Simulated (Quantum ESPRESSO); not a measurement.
# germanene, 1 layer, stepped through biaxial strain, part 2 of 6

Wanted: a table for germanene, 1 layer against biaxial strain, and what can be fitted to it.

Quantum ESPRESSO 7.5; plane-wave DFT, PBE, GBRV ultrasoft pseudopotentials.

So far. Step 2 (Variable-cell relaxation of the reference):  The last row is no step: it is a fresh SCF in the final cell with a new plane-wave basis, +0 meV from the row before.

## (3) Relaxing the ions, -4 %

File m0.relax.in:

```
&control
  prefix = 'm0.relax'
  outdir = './out'
  pseudo_dir = './pseudo'
  nstep = 40
  forc_conv_thr = 0.0003
  calculation = 'relax'
  tstress = .true.
/
&system
  ibrav = 0
  nat = 2
  ntyp = 1
  ecutwfc = 50
  ecutrho = 250
  occupations = 'smearing'
  smearing = 'fd'
  degauss = 0.002
/
&electrons
  conv_thr = 1e-09
  mixing_beta = 0.4
  electron_maxstep = 120
  mixing_mode = 'plain'
/
&ions
/
ATOMIC_SPECIES
  Ge  72.6300  ge_pbe_v1.4.uspp.F.UPF
CELL_PARAMETERS angstrom
  3.87855840864000 0.00000000000000 0.00000000000000
  -1.93927920480000 3.35893011168000 0.00000000000000
  0.00000000000000 0.00000000000000 15.69000000000000
ATOMIC_POSITIONS crystal
  Ge  0.666666666700 0.333333333300 0.478361817900
  Ge  0.333333333300 0.666666666700 0.521638182100
K_POINTS automatic
  12 12 1 0 0 0
```

On the command line:

```bash
$ OMP_NUM_THREADS=1 mpirun -n 4 pw.x -nk 4 -in m0.relax.in > m0.relax.out
```

The log of the run:

```text
[banner, memory and clock lines left out]
Program PWSCF v.7.5 starts
[citation notice left out]

[...]
Message from routine setup:
[...]
bravais-lattice index     =            0
     lattice parameter (alat)  =       7.3294  a.u.
     unit-cell volume          =    1379.4020 (a.u.)^3
     number of atoms/cell      =            2
     number of atomic types    =            1
     number of electrons       =        28.00
     number of Kohn-Sham states=           18
     kinetic-energy cutoff     =      50.0000  Ry
     charge density cutoff     =     250.0000  Ry
     scf convergence threshold =      1.0E-09
     mixing beta               =       0.4000
     number of iterations used =            8  plain     mixing
     energy convergence thresh.=      1.0E-04
     force convergence thresh. =      3.0E-04
     Exchange-correlation=  SLA  PW   PBX  PBC
                           (   1   4   3   4   0   0   0)
     nstep                     =           40

[...]
PseudoPot. # 1 for Ge read from file:
     ./pseudo/ge_pbe_v1.4.uspp.F.UPF
     Pseudo is Ultrasoft + core correction, Zval = 14.0
     Generated by new atomic code, or converted to UPF format
     Using radial grid of  873 points,  6 beta functions with:
                l(1) =   0
                l(2) =   0
                l(3) =   1
                l(4) =   1
                l(5) =   2
                l(6) =   2
     Q(r) pseudized with  8 coefficients,  rinner =    1.400   1.400   1.400
                                                       1.400   1.400

     atomic species   valence    mass     pseudopotential
     Ge               14.00    72.63000     Ge( 1.00)

     12 Sym. Ops., with inversion, found

[...]
number of k points=    19  Fermi-Dirac smearing, width (Ry)=  0.0020
[...]
Dense  grid:    92081 G-vectors     FFT dimensions: (  40,  40, 150)

     Smooth grid:    66073 G-vectors     FFT dimensions: (  36,  36, 135)

     Initial potential from superposition of free atoms

     starting charge      27.9983, renormalised to      28.0000

     negative rho (up, down):  1.701E-04 0.000E+00
     Starting wfcs are   18 randomized atomic wfcs

     per-process dynamical memory:    64.5 Mb

     Self-consistent Calculation

     iteration #  1     ecut=    50.00 Ry     beta= 0.40
     Davidson diagonalization with overlap
     ethr =  1.00E-02,  avg # of iterations =  3.9

     Threshold (ethr) on eigenvalues was too large:
     Diagonalizing with lowered threshold

     Davidson diagonalization with overlap
     ethr =  1.62E-04,  avg # of iterations =  2.9

     negative rho (up, down):  2.267E-04 0.000E+00

     total energy              =    -427.22406377 Ry
     estimated scf accuracy    <       0.04880506 Ry

     iteration #  2     ecut=    50.00 Ry     beta= 0.40
[...]
negative rho (up, down):  2.873E-04 0.000E+00

[...]
total energy              =    -427.22196109 Ry
     estimated scf accuracy    <       0.01106090 Ry

     iteration #  3     ecut=    50.00 Ry     beta= 0.40
[...]
negative rho (up, down):  3.102E-04 0.000E+00

[...]
total energy              =    -427.22309695 Ry
     estimated scf accuracy    <       0.00041594 Ry

     iteration #  4     ecut=    50.00 Ry     beta= 0.40
[...]
negative rho (up, down):  3.220E-04 0.000E+00

[...]
total energy              =    -427.22313868 Ry
     estimated scf accuracy    <       0.00004413 Ry

     iteration #  5     ecut=    50.00 Ry     beta= 0.40
[...]
negative rho (up, down):  3.276E-04 0.000E+00

[...]
total energy              =    -427.22314880 Ry
     estimated scf accuracy    <       0.00000449 Ry

     iteration #  6     ecut=    50.00 Ry     beta= 0.40
[...]
negative rho (up, down):  3.314E-04 0.000E+00

[...]
total energy              =    -427.22314918 Ry
     estimated scf accuracy    <       0.00000045 Ry

     iteration #  7     ecut=    50.00 Ry     beta= 0.40
[...]
negative rho (up, down):  3.340E-04 0.000E+00

[...]
total energy              =    -427.22314934 Ry
     estimated scf accuracy    <       0.00000003 Ry

     iteration #  8     ecut=    50.00 Ry     beta= 0.40
[...]
negative rho (up, down):  3.382E-04 0.000E+00

[...]
End of self-consistent calculation

          k = 0.0000 0.0000 0.0000 (  8245 PWs)   bands (ev):

   -26.1601 -26.1601 -26.0830 -26.0830 -26.0441 -25.9642 -25.8387 -25.8387
   -25.8093 -25.8093 -13.4508  -5.2894  -1.9330  -1.9330  -0.2691   0.5686
     2.5650   2.5650

          k = 0.0000 0.0962 0.0000 (  8255 PWs)   bands (ev):

   -26.1645 -26.1641 -26.0815 -26.0766 -26.0427 -25.9606 -25.8504 -25.8499
   -25.8006 -25.7983 -13.3666  -5.2811  -2.8388  -2.1199   0.5325   0.6203
     2.4650   2.6361

[...]
the Fermi energy is    -1.6571 ev

!    total energy              =    -427.22314936 Ry
     estimated scf accuracy    <          7.9E-10 Ry
     smearing contrib. (-TS)   =      -0.00007704 Ry
     internal energy E=F+TS    =    -427.22307232 Ry

     The total energy is F=E-TS. E is the sum of the following terms:
     one-electron contribution =   -1053.73552132 Ry
     hartree contribution      =     542.82925542 Ry
     xc contribution           =    -116.55482235 Ry
     ewald contribution        =     200.23801593 Ry

     convergence has been achieved in   8 iterations

     negative rho (up, down):  3.382E-04 0.000E+00

     Forces acting on atoms (cartesian axes, Ry/au):

     atom    1 type  1   force =     0.00000000    0.00000000   -0.01115954
     atom    2 type  1   force =     0.00000000    0.00000000    0.01115954

     Total force =     0.015782     Total SCF correction =     0.000147

     Computing stress (Cartesian axis) and pressure

     negative rho (up, down):  3.382E-04 0.000E+00
          total   stress  (Ry/bohr**3)                   (kbar)     P=       15.34
   0.00015165   0.00000000   0.00000000           22.31        0.00        0.00
   0.00000000   0.00015165   0.00000000            0.00       22.31        0.00
   0.00000000   0.00000000   0.00000958            0.00        0.00        1.41

     BFGS Geometry Optimization
     Energy error            =      2.5E-04 Ry
     Gradient error          =      1.1E-02 Ry/Bohr

     number of scf cycles    =   1
     number of bfgs steps    =   0

     energy             new  =    -427.2231493583 Ry

     new trust radius        =       0.0111595396 bohr
     new conv_thr            =       0.0000000010 Ry

ATOMIC_POSITIONS (crystal)
Ge               0.6666666667        0.3333333333        0.4779854397
Ge               0.3333333333        0.6666666667        0.5220145603

[...]
NEW-OLD atomic charge density approx. for the potential

     negative rho (up, down):  3.347E-04 0.000E+00

     per-process dynamical memory:    70.2 Mb

[...]
!    total energy              =    -427.22338120 Ry
[...]
Total force =     0.013470     Total SCF correction =     0.000026
[...]
number of bfgs steps    =   1
[...]
energy             new  =    -427.2233811984 Ry
[...]
WARNING: bfgs curvature condition failed, Theta= 0.937
     new trust radius        =       0.0122754935 bohr
[...]
!    total energy              =    -427.22359055 Ry
[...]
Total force =     0.010630     Total SCF correction =     0.000024
[...]
number of bfgs steps    =   2
[...]
energy             new  =    -427.2235905502 Ry
[...]
new trust radius        =       0.0184132403 bohr
[...]
!    total energy              =    -427.22381152 Ry
[...]
Total force =     0.006314     Total SCF correction =     0.000012
[...]
number of bfgs steps    =   3
[...]
energy             new  =    -427.2238115220 Ry
[...]
new trust radius        =       0.0269405437 bohr
[...]
!    total energy              =    -427.22393572 Ry
[...]
Total force =     0.000505     Total SCF correction =     0.000018
[...]
number of bfgs steps    =   4
[...]
energy             new  =    -427.2239357222 Ry
[...]
new trust radius        =       0.0023420897 bohr
[...]
Self-consistent Calculation

     iteration #  1     ecut=    50.00 Ry     beta= 0.40
     Davidson diagonalization with overlap
     ethr =  1.00E-06,  avg # of iterations =  2.0

     Threshold (ethr) on eigenvalues was too large:
     Diagonalizing with lowered threshold

     Davidson diagonalization with overlap
     ethr =  3.70E-10,  avg # of iterations =  4.1

     negative rho (up, down):  3.356E-04 0.000E+00

     total energy              =    -427.22393665 Ry
     estimated scf accuracy    <       0.00000009 Ry

[...]
iteration #  5     ecut=    50.00 Ry     beta= 0.40
[...]
negative rho (up, down):  3.360E-04 0.000E+00

[...]
End of self-consistent calculation

          k = 0.0000 0.0000 0.0000 (  8245 PWs)   bands (ev):

   -26.0618 -26.0618 -25.9804 -25.9804 -25.9319 -25.8925 -25.7477 -25.7477
   -25.7112 -25.7112 -13.2718  -5.3828  -1.7170  -1.7170  -0.0516   0.3985
     2.6634   2.6634

          k = 0.0000 0.0962 0.0000 (  8255 PWs)   bands (ev):

   -26.0644 -26.0641 -25.9796 -25.9750 -25.9309 -25.8885 -25.7574 -25.7567
   -25.7058 -25.7030 -13.1876  -5.3753  -2.6139  -1.9043   0.4476   0.7352
     2.5058   2.6273

[...]
the Fermi energy is    -1.6839 ev

!    total energy              =    -427.22393665 Ry
     estimated scf accuracy    <          5.3E-12 Ry
     smearing contrib. (-TS)   =      -0.00010437 Ry
     internal energy E=F+TS    =    -427.22383228 Ry

     The total energy is F=E-TS. E is the sum of the following terms:
     one-electron contribution =   -1047.32607584 Ry
     hartree contribution      =     539.71996066 Ry
     xc contribution           =    -116.53552233 Ry
     ewald contribution        =     196.91780523 Ry

     convergence has been achieved in   5 iterations

     negative rho (up, down):  3.360E-04 0.000E+00

     Forces acting on atoms (cartesian axes, Ry/au):

     atom    1 type  1   force =     0.00000000    0.00000000   -0.00005521
     atom    2 type  1   force =     0.00000000    0.00000000    0.00005521

     Total force =     0.000078     Total SCF correction =     0.000004

     Computing stress (Cartesian axis) and pressure

     negative rho (up, down):  3.360E-04 0.000E+00
          total   stress  (Ry/bohr**3)                   (kbar)     P=       12.74
   0.00013066   0.00000000   0.00000000           19.22        0.00        0.00
   0.00000000   0.00013066   0.00000000            0.00       19.22        0.00
   0.00000000   0.00000000  -0.00000148            0.00        0.00       -0.22

     Energy error            =      9.2E-07 Ry
     Gradient error          =      5.5E-05 Ry/Bohr

     bfgs converged in   6 scf cycles and   5 bfgs steps
     (criteria: energy <  1.0E-04 Ry, force <  3.0E-04 Ry/Bohr)

     End of BFGS Geometry Optimization

     Final energy             =    -427.2239366467 Ry

     File ./out/m0.relax.bfgs deleted, as requested
Begin final coordinates

ATOMIC_POSITIONS (crystal)
Ge               0.6666666667        0.3333333333        0.4759627832
Ge               0.3333333333        0.6666666667        0.5240372168
End final coordinates

[...]
```

Elapsed: 76 s, on 4 MPI ranks of Arm Neoverse V1, shared host; peak memory 0.61 GiB; 5.1 min of CPU time.

Step by step:

```tsv
step	energy less that of the first step (eV)	largest force (eV/Å)
1	0.0000	0.2869
2	-0.0032	0.2449
3	-0.0060	0.1933
4	-0.0090	0.1148
5	-0.0107	0.0092
6	-0.0107	0.0014
```

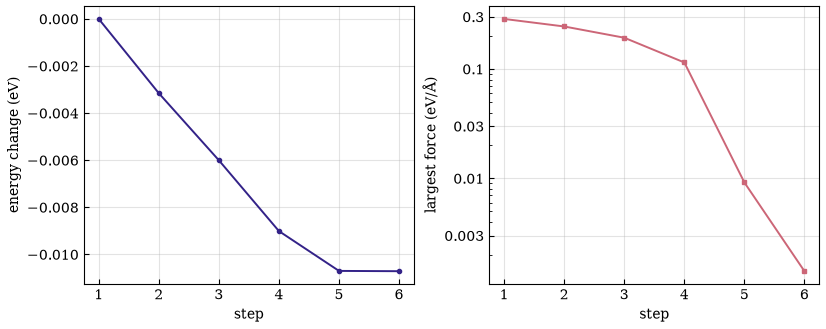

Energy and largest force along the relaxation.

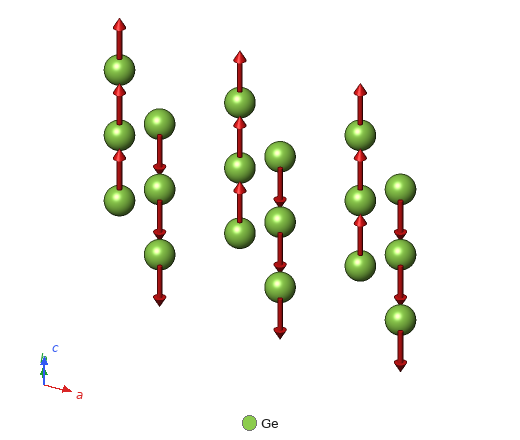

Displacements in the relaxation, exaggerated; the longest in the cell stands for 0.04 Å. 3×3×1 cells are drawn.

The atoms that moved most (Å):

```tsv
atom	dx	dy	dz	length
Ge1	0.000	0.000	-0.038	0.038
Ge2	0.000	0.000	0.038	0.038
```

Final coordinates:

```
CELL_PARAMETERS angstrom
3.87856 0.00000 0.00000
-1.93928 3.35893 0.00000
0.00000 0.00000 15.69000
ATOMIC_POSITIONS crystal
Ge 0.66667 0.33333 0.47596
Ge 0.33333 0.66667 0.52404
```

The relaxation lowers the energy by 5 meV an atom.

This step gave:

| Property | Result |
| --- | --- |
| free energy | -5812.6778 eV |
| energy at zero smearing | -5812.6771 eV |
| Fermi energy | -1.684 eV |

## (4) Self-consistent run, -4 %

The self-consistent run of this member.

File m0.scf.in:

```
&control
  prefix = 'm0.scf'
  outdir = './out'
  pseudo_dir = './pseudo'
  calculation = 'scf'
  tprnfor = .true.
/
&system
  ibrav = 0
  nat = 2
  ntyp = 1
  ecutwfc = 40
  ecutrho = 200
  occupations = 'smearing'
  smearing = 'fd'
  degauss = 0.002
  nbnd = 18
/
&electrons
  conv_thr = 1e-09
  mixing_beta = 0.4
  electron_maxstep = 120
  mixing_mode = 'plain'
/
ATOMIC_SPECIES
  Ge  72.6300  ge_pbe_v1.4.uspp.F.UPF
CELL_PARAMETERS angstrom
  3.87855840864000 0.00000000000000 0.00000000000000
  -1.93927920480000 3.35893011168000 0.00000000000000
  0.00000000000000 0.00000000000000 15.69000000000000
ATOMIC_POSITIONS crystal
  Ge  0.666666666700 0.333333333300 0.475962783200
  Ge  0.333333333300 0.666666666700 0.524037216800
K_POINTS automatic
  12 12 1 0 0 0
```

On the command line:

```bash
$ OMP_NUM_THREADS=1 mpirun -n 4 pw.x -nk 4 -in m0.scf.in > m0.scf.out
```

The log of the run:

```text
[banner, memory and clock lines left out]
Program PWSCF v.7.5 starts
[citation notice left out]

[...]
Message from routine setup:
[...]
bravais-lattice index     =            0
     lattice parameter (alat)  =       7.3294  a.u.
     unit-cell volume          =    1379.4020 (a.u.)^3
     number of atoms/cell      =            2
     number of atomic types    =            1
     number of electrons       =        28.00
     number of Kohn-Sham states=           18
     kinetic-energy cutoff     =      40.0000  Ry
     charge density cutoff     =     200.0000  Ry
     scf convergence threshold =      1.0E-09
     mixing beta               =       0.4000
     number of iterations used =            8  plain     mixing
     Exchange-correlation=  SLA  PW   PBX  PBC
                           (   1   4   3   4   0   0   0)

[...]
PseudoPot. # 1 for Ge read from file:
     ./pseudo/ge_pbe_v1.4.uspp.F.UPF
     Pseudo is Ultrasoft + core correction, Zval = 14.0
     Generated by new atomic code, or converted to UPF format
     Using radial grid of  873 points,  6 beta functions with:
                l(1) =   0
                l(2) =   0
                l(3) =   1
                l(4) =   1
                l(5) =   2
                l(6) =   2
     Q(r) pseudized with  8 coefficients,  rinner =    1.400   1.400   1.400
                                                       1.400   1.400

     atomic species   valence    mass     pseudopotential
     Ge               14.00    72.63000     Ge( 1.00)

     12 Sym. Ops., with inversion, found

[...]
number of k points=    19  Fermi-Dirac smearing, width (Ry)=  0.0020
[...]
Dense  grid:    66073 G-vectors     FFT dimensions: (  36,  36, 135)

     Smooth grid:    47177 G-vectors     FFT dimensions: (  30,  30, 120)

     Initial potential from superposition of free atoms

     starting charge      27.9983, renormalised to      28.0000

     negative rho (up, down):  2.352E-04 0.000E+00
     Starting wfcs are   18 randomized atomic wfcs

     per-process dynamical memory:    47.7 Mb

     Self-consistent Calculation

     iteration #  1     ecut=    40.00 Ry     beta= 0.40
     Davidson diagonalization with overlap
     ethr =  1.00E-02,  avg # of iterations =  3.8

     Threshold (ethr) on eigenvalues was too large:
     Diagonalizing with lowered threshold

     Davidson diagonalization with overlap
     ethr =  1.68E-04,  avg # of iterations =  3.1

     negative rho (up, down):  1.144E-04 0.000E+00

     total energy              =    -427.22369423 Ry
     estimated scf accuracy    <       0.05091436 Ry

     iteration #  2     ecut=    40.00 Ry     beta= 0.40
[...]
negative rho (up, down):  1.201E-04 0.000E+00

[...]
total energy              =    -427.22192499 Ry
     estimated scf accuracy    <       0.01090581 Ry

     iteration #  3     ecut=    40.00 Ry     beta= 0.40
[...]
negative rho (up, down):  1.055E-04 0.000E+00

[...]
total energy              =    -427.22306063 Ry
     estimated scf accuracy    <       0.00051869 Ry

     iteration #  4     ecut=    40.00 Ry     beta= 0.40
[...]
negative rho (up, down):  7.234E-05 0.000E+00

[...]
total energy              =    -427.22309437 Ry
     estimated scf accuracy    <       0.00017285 Ry

     iteration #  5     ecut=    40.00 Ry     beta= 0.40
[...]
negative rho (up, down):  5.123E-05 0.000E+00

[...]
total energy              =    -427.22314162 Ry
     estimated scf accuracy    <       0.00003357 Ry

     iteration #  6     ecut=    40.00 Ry     beta= 0.40
[...]
negative rho (up, down):  4.495E-05 0.000E+00

[...]
total energy              =    -427.22314076 Ry
     estimated scf accuracy    <       0.00000555 Ry

     iteration #  7     ecut=    40.00 Ry     beta= 0.40
[...]
negative rho (up, down):  4.517E-05 0.000E+00

[...]
total energy              =    -427.22314202 Ry
     estimated scf accuracy    <       0.00000007 Ry

     iteration #  8     ecut=    40.00 Ry     beta= 0.40
[...]
negative rho (up, down):  4.670E-05 0.000E+00

[...]
total energy              =    -427.22314207 Ry
     estimated scf accuracy    <          3.8E-09 Ry

     iteration #  9     ecut=    40.00 Ry     beta= 0.40
[...]
negative rho (up, down):  4.817E-05 0.000E+00

[...]
total energy              =    -427.22314205 Ry
     estimated scf accuracy    <          6.4E-09 Ry

     iteration # 10     ecut=    40.00 Ry     beta= 0.40
[...]
negative rho (up, down):  5.100E-05 0.000E+00

[...]
End of self-consistent calculation

          k = 0.0000 0.0000 0.0000 (  5945 PWs)   bands (ev):

   -26.0590 -26.0590 -25.9775 -25.9775 -25.9289 -25.8894 -25.7448 -25.7448
   -25.7082 -25.7082 -13.2716  -5.3826  -1.7167  -1.7167  -0.0516   0.4026
     2.6638   2.6638

          k = 0.0000 0.0962 0.0000 (  5941 PWs)   bands (ev):

   -26.0616 -26.0613 -25.9767 -25.9722 -25.9279 -25.8854 -25.7545 -25.7538
   -25.7028 -25.7000 -13.1875  -5.3752  -2.6136  -1.9040   0.4515   0.7354
     2.5420   2.7046

[...]
the Fermi energy is    -1.6835 ev

!    total energy              =    -427.22314204 Ry
     estimated scf accuracy    <          3.1E-10 Ry
     smearing contrib. (-TS)   =      -0.00010437 Ry
     internal energy E=F+TS    =    -427.22303767 Ry

     The total energy is F=E-TS. E is the sum of the following terms:
     one-electron contribution =   -1047.32761848 Ry
     hartree contribution      =     539.72338106 Ry
     xc contribution           =    -116.53660550 Ry
     ewald contribution        =     196.91780526 Ry

     convergence has been achieved in  10 iterations

     negative rho (up, down):  5.100E-05 0.000E+00

     Forces acting on atoms (cartesian axes, Ry/au):

     atom    1 type  1   force =    -0.00000000   -0.00000000    0.00000468
     atom    2 type  1   force =     0.00000000    0.00000000   -0.00000468

     Total force =     0.000007     Total SCF correction =     0.000084
     SCF correction compared to forces is large: reduce conv_thr to get better values

[...]
```

The job ended after 12 s (4 MPI ranks; peak memory 0.4 GiB; 48 s of CPU time).

This step gave:

```
free energy                          : -5812.6670 eV
energy at zero smearing              : -5812.6663 eV
Fermi energy                         : -1.683 eV
valence top, on the run's zero       : -1.696 eV
conduction bottom, on the run's zero : -1.696 eV
gap by band count                    : 9.33e-9 eV
```

By band count these two levels touch or overlap: there is no gap, and they are no band edges.

(Part 2 of 6 ends here.)

[Logs are printed without paths, hosts, clocks, repeated set-up lines and the standing remarks that a program may print on its own settings, such as how far it seeks lower states.]

[Hosts, paths, dates, database ids (printed as entryN), source tags and the programs' standing remarks are cut or masked in the printed files.]

[Maps of the electrostatic potential energy from the unnamed code leave out the sawtooth potential of an applied field or a dipole correction, so their vacuum need not be flat; planar profiles and work functions include it.]
